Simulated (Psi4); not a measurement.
# C2H4P+ (SMILES C1=C[PH2+]1) at wB97M-V/aug-cc-pVDZ

Aim: the vertical ionisation energy of C2H4P+ at wB97M-V/aug-cc-pVDZ, from 2 runs. 

The results are computed with Psi4 1.11.

1 further run of the same task is left out (set aside as unsound or not needed).

### Step 1. The structure to begin with

The species is C2H4P+ (7 atoms), meant as a singlet with charge +1. As SMILES, `C1=C[PH2+]1`. Geometry: relaxed at GFN2-xTB.

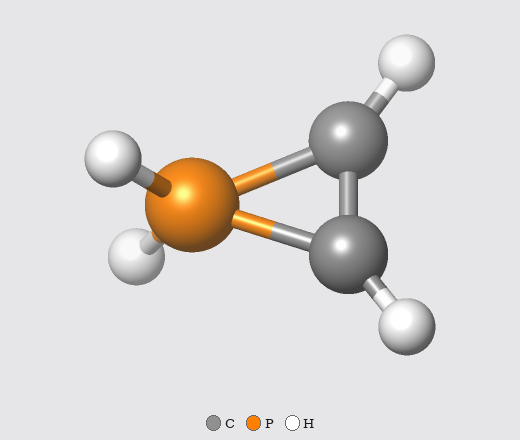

Viewed from a chosen angle; carbon grey, phosphorus orange, hydrogen white.

### Step 2. A single-point energy at wB97M-V/aug-cc-pVDZ

c2h4p.dat

```
memory 1600 MB

molecule {
  1 1
  C     -0.778470    -0.566580    -0.234630
  C     -0.248980     0.502140    -0.818500
  P      0.641320     0.041450     0.655330
  H     -1.561160    -1.297370    -0.289630
  H     -0.328630     1.179530    -1.645860
  H      0.433780     0.766330     1.810910
  H      1.842140    -0.625510     0.522380
  units angstrom
  symmetry c1
  no_reorient
  no_com
}

set basis aug-cc-pVDZ
set puream true
set e_convergence 1e-09
set d_convergence 1e-08
set scf_type pk
set dft_radial_points 99
set dft_spherical_points 590

result = energy("wb97m-v")
print_variables()
```

Started as:

```
$ psi4 -n 1 c2h4p.dat c2h4p.out
```

c2h4p.out, shortened:

```text
[...]
  Running in c1 symmetry.
[...]
  Nuclear repulsion =   99.413318340834124
[...]
  Multiplicity = 1
[...]
  Nalpha       = 15
  Nbeta        = 15
[...]
    Number of basis functions: 109
[...]
   @RKS iter   1:  -419.43567149578212    1.18556e-01   3.82405e-03 DIIS/ADIIS
[...]
   @RKS iter  10:  -419.54145885523343   -5.18412e-11   8.27169e-09 DIIS
[...]
    Orbital Energies [Eh]
    ---------------------
    Doubly Occupied:
       1A    -77.697797     2A    -10.637007     3A    -10.636138
       4A     -7.033864     5A     -5.147261     6A     -5.145105
       7A     -5.144600     8A     -1.222246     9A     -0.978981
      10A     -0.913109    11A     -0.843422    12A     -0.788996
      13A     -0.709443    14A     -0.641891    15A     -0.634717
[...]
  @RKS Final Energy:  -419.54145885523343
   => Energetics <=
    Nuclear Repulsion Energy =             99.4133183408341239
    One-Electron Energy =                -765.2015405381273467
    Two-Electron Energy =                 272.3170596364498692
    DFT Exchange-Correlation Energy =     -26.1924922192659224
    Empirical Dispersion Energy =           0.0000000000000000
    VV10 Nonlocal Energy =                  0.1221959248758122
    Total Energy =                       -419.5414588552334294
[...]
 Multipole Moments:
 ------------------------------------------------------------------------------------
     Multipole            Electronic (a.u.)      Nuclear  (a.u.)        Total (a.u.)
 ------------------------------------------------------------------------------------
 L = 1.  Multiply by 2.5417464519 to convert [e a0] to [Debye]
 Dipole X            :         -6.8288993            7.2588727            0.4299734
 Dipole Y            :         -0.4594323            0.4877194            0.0282871
 Dipole Z            :         -6.9478789            7.3868827            0.4390039
 Magnitude           :                                                    0.6151436
[...]
```

It took 89 s on 1 thread of Intel Xeon 6975P-C (Granite Rapids), shared host; peak memory 0.79 GiB.

### Step 3. Doublet [C2H4P]2+

input.json

```json
{
  "schema_name": "qcschema_input",
  "schema_version": 1,
  "molecule": {
    "schema_name": "qcschema_molecule",
    "schema_version": 2,
    "symbols": ["C", "C", "P", "H", "H", "H", "H"],
    "geometry": [-1.4710951, -1.07068103, -0.44338644, -0.47050401, 0.94890708, -1.54674083, 1.21191916, 0.07832915, 1.23839422, -2.95016484, -2.45167398, -0.54732138, -0.6210207, 2.22898866, -3.11022464, 0.8197254, 1.44815382, 3.42212394, 3.48114008, -1.18204259, 0.98715513],
    "molecular_charge": 2,
    "molecular_multiplicity": 2,
    "fix_symmetry": "c1",
    "fix_com": true,
    "fix_orientation": true
  },
  "driver": "energy",
  "model": {
    "method": "wb97m-v",
    "basis": "aug-cc-pVDZ"
  },
  "keywords": {
    "reference": "uks",
    "puream": true,
    "e_convergence": 1e-09,
    "d_convergence": 1e-08,
    "scf_type": "pk",
    "dft_radial_points": 99,
    "dft_spherical_points": 590,
    "maxiter": 200
  }
}
```

Started as:

```
$ psi4 --qcschema input.json -n 1 --memory 1600MB
```

stdout, shortened:

```text
[...]
  Running in c1 symmetry.
[...]
  Nuclear repulsion =   99.413318325805093
[...]
  Multiplicity = 2
[...]
  Nalpha       = 15
  Nbeta        = 14
[...]
    Number of basis functions: 109
[...]
   @UKS iter   1:  -418.78924422084339    7.64984e-01   3.23635e-03 ADIIS/DIIS
[...]
   @UKS iter  20:  -418.89923184835243   -1.42677e-11   3.80184e-09 DIIS
[...]
   @S^2 Observed:                7.534369149E-01
[...]
    Orbital Energies [Eh]
    ---------------------
    Alpha Occupied:
       1A    -77.965244     2A    -10.958786     3A    -10.957911
       4A     -7.303183     5A     -5.416700     6A     -5.413844
       7A     -5.413494     8A     -1.542716     9A     -1.252800
      10A     -1.194119    11A     -1.122669    12A     -1.060683
      13A     -1.004964    14A     -0.944398    15A     -0.915690
    Alpha Virtual:
      16A     -0.456687    17A     -0.414233    18A     -0.362197
      19A     -0.342057    20A     -0.286993    21A     -0.269592
      22A     -0.251607    23A     -0.246772    24A     -0.240131
      25A     -0.209014    26A     -0.204145    27A     -0.201950
[...]
  @UKS Final Energy:  -418.89923184835243
   => Energetics <=
    Nuclear Repulsion Energy =             99.4133183258050934
    One-Electron Energy =                -756.4820145206022062
    Two-Electron Energy =                 264.0933674663115767
    DFT Exchange-Correlation Energy =     -26.0434662856386723
    Empirical Dispersion Energy =           0.0000000000000000
    VV10 Nonlocal Energy =                  0.1195631657717451
    Total Energy =                       -418.8992318483524286
[...]
 Multipole Moments:
 ------------------------------------------------------------------------------------
     Multipole            Electronic (a.u.)      Nuclear  (a.u.)        Total (a.u.)
 ------------------------------------------------------------------------------------
 L = 1.  Multiply by 2.5417464519 to convert [e a0] to [Debye]
 Dipole X            :         -6.8567205            7.2588727            0.4021522
 Dipole Y            :         -0.4606280            0.4877195            0.0270915
 Dipole Z            :         -6.9778288            7.3868827            0.4090539
 Magnitude           :                                                    0.5742695
[...]
```

The result, in JSON:

```text
{
 "driver": "energy",
 "model": {
  "method": "wb97m-v",
  "basis": "aug-cc-pVDZ"
 },
 "success": true,
 "return_result": -418.89923184835243,
 "properties": {
  "calcinfo_nbasis": 109,
  "calcinfo_nmo": 109,
  "calcinfo_nalpha": 15,
  "calcinfo_nbeta": 14,
  "calcinfo_natom": 7,
  "nuclear_repulsion_energy": 99.4133183258051,
  "return_energy": -418.89923184835243,
  "scf_one_electron_energy": -756.4820145206022,
  "scf_two_electron_energy": 264.0933674663116,
  "scf_vv10_energy": 0.11956316577174514,
  "scf_xc_energy": -26.043466285638672,
  "scf_dipole_moment": [0.4021521630933158, 0.027091455798879394, 0.409053938689687],
  "scf_total_energy": -418.89923184835243,
  "scf_iterations": 20
 }
}
```

It took 3.2 min on 1 thread of Intel Xeon 6975P-C (Granite Rapids), shared host; peak memory 0.79 GiB.

### Step 4. What came out

Level: wB97M-V/aug-cc-pVDZ.

| quantity | value |
| --- | --- |
| singlet C2H4P+: total energy | -419.54146 Eh |
| singlet C2H4P+: HOMO energy | -17.27 eV |
| singlet C2H4P+: LUMO energy | -4.51 eV |
| singlet C2H4P+: HOMO–LUMO gap | 12.76 eV |
| doublet [C2H4P]2+: total energy | -418.89923 Eh |
| doublet [C2H4P]2+: HOMO energy (highest over α and β) | -24.77 eV |
| doublet [C2H4P]2+: LUMO energy (lowest over α and β) | -17.64 eV |
| doublet [C2H4P]2+: ⟨S²⟩ | 0.753 |
| vertical ionisation energy (to the doublet dication) | 17.476 eV |

**Reading.** Removing an electron at fixed nuclei costs 17.48 eV (403 kcal/mol). The negative HOMO energy of the first species, 17.27 eV, lies 0.20 eV below that difference.
